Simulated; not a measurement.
A series of calculations on SnH₄O₃BrCl

## 1. Relaxation

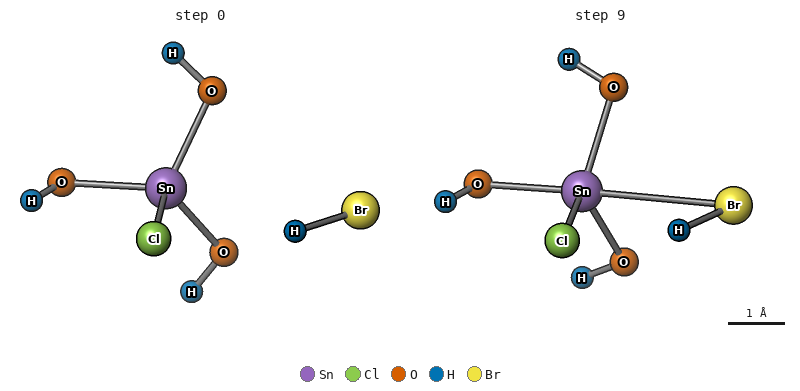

The structure of SnH$_{4}$O$_{3}$BrCl before (left) and after (right) a relaxation, at one scale.

A ball-and-stick model, seen at a tilt.

The run was meant to prepare an end point of a later path (reaction) calculation, from a guessed geometry; whether the relaxed structure still is that end point isn't judged here.

Theory: RKS LDA/def2-SVP. Set-up: no spin polarisation; force threshold 0.03 eV/Å; at most 50 steps.

### Summarise the run.

The energy falls by 5.55 kcal/mol in 9 geometry steps. The largest force component goes from 0.96 to 0.022 eV/Å. The Br atom moves most after the best rigid fit: 0.52 Å. By element the largest moves are Br 0.52 Å, H 0.36 Å, Sn 0.32 Å, O 0.31 Å, Cl 0.20 Å. Near-neighbour distances that change, for instance: Br–Sn 3.784 → 2.951 Å, Br–Cl 3.876 → 3.362 Å, Br–H 1.507 → 1.474 Å, O–Sn 1.953 → 1.965 Å. New bonds form, among them: Br–Sn (3.78 → 2.95 Å). Among the angles between lasting bonds that change: O–Sn–O 108.4° → 120.0°, O–Sn–O 111.7° → 102.1°, O–Sn–O 111.4° → 102.1°. Among other motions, torsion angles change about O–Sn by about 30°.

Limits of the set-up: the start holds two separate molecules, 2.6 Å apart at their closest, whose relative position is a soft coordinate and is computed without a dispersion correction.

## 2. Relaxation

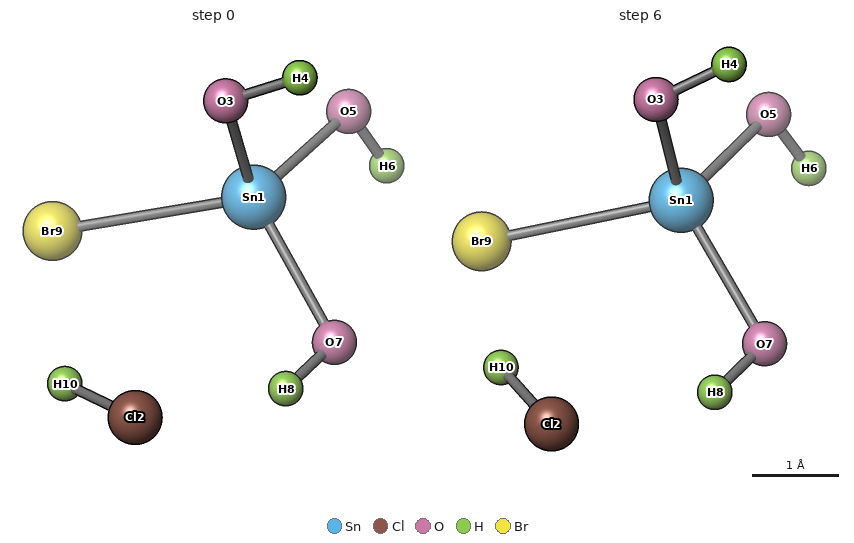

The structure of SnH4O3BrCl before (left) and after (right) a relaxation, at one scale.

A ball-and-stick model, seen from a free direction.

The run was meant to prepare an end point of a later path (reaction) calculation, from a guessed geometry; whether the relaxed structure still is that end point isn't judged here.

Computed with RKS LDA/def2-SVP.

Input file:
```yaml
crystal:
  periodic: [false, false, false]
  atoms:
    - { symbol: Sn, position_ang: [0.106459, 0.519986, -0.336614] }
    - { symbol: Cl, position_ang: [0.637709, -0.994211, 2.899421] }
    - { symbol: O, position_ang: [1.848493, -0.292918, -0.728228] }
    - { symbol: H, position_ang: [1.712864, -1.008341, -1.384986] }
    - { symbol: O, position_ang: [-0.685573, 1.144535, -2.018467] }
    - { symbol: H, position_ang: [-1.654375, 1.229617, -1.898186] }
    - { symbol: O, position_ang: [-1.269467, -0.610745, 0.481614] }
    - { symbol: H, position_ang: [-0.905079, -0.900558, 1.355907] }
    - { symbol: Br, position_ang: [0.704917, 2.490716, 1.190869] }
    - { symbol: H, position_ang: [0.778353, 0.34242, 2.891969] }
basis:
  gaussian: { orbitals: def2-SVP }
hamiltonian:
  xc: lda
relax:
  f_tol: 0.03
  max_steps: 50
```

Run as
```bash
dft run input.yaml --threads 4 --pin off --max-ram 5120MiB --backend cpu --events-out ev --progress --plain --runs-dir out
```

Question: What changed between the two?

Answer: Over 6 geometry steps the energy falls by 12.5 kJ/mol. Largest force component: 0.78 eV/Å at the start, 0.022 eV/Å at the end. The atom that moves furthest after the best rigid fit is H10 (0.30 Å). Largest moves by element: H 0.30 Å, Br 0.27 Å, Cl 0.24 Å, O 0.09 Å, Sn 0.08 Å. Some distances before and after: Br9–H10 2.741 → 2.211 Å, Sn1–Cl2 3.612 → 3.550 Å, Sn1–Br9 2.564 → 2.503 Å, Cl2–H10 1.344 → 1.339 Å. The run took 9.5 s on 4 threads of Intel(R) Xeon(R) CPU @ 2.60GHz (Ice Lake), with other jobs on the host, peak memory 0.23 GiB.

## 3. Path

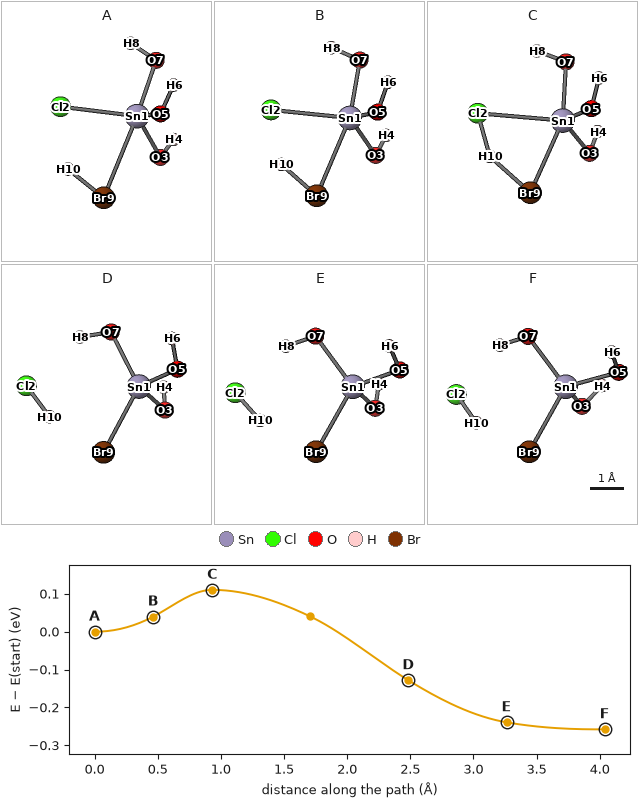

A search for the minimum-energy path of SnH4O3BrCl by the nudged elastic band. Images are numbered from 0 (start) to 6 (end). Frames A to F are images 0, 1, 2, 4, 5, 6. A ball-and-stick model, seen from a free direction.

Computed with RKS LDA/def2-SVP. Set-up: 5 movable images; climbing image; force threshold 0.03 eV/Å; iteration limit 60; starting path through a guess of the saddle point.

### Describe the mechanism and the energy profile.

Breaking: Br9–H10 (1.47 → 1.77 at the top → 2.21 Å), Sn1–Cl2 (2.40 → 2.65 at the top → 3.55 Å). Forming: Cl2–H10 (2.13 → 1.51 at the top → 1.34 Å). The energy climbs by 0.110 eV to image 2 and then falls by 0.368 eV, so the end point sits at −0.258 eV. The band converged in 24 iterations, with a climbing image at the top. At the top, the vibrational analysis gives one imaginary mode (106i cm⁻¹), as a transition state must have.
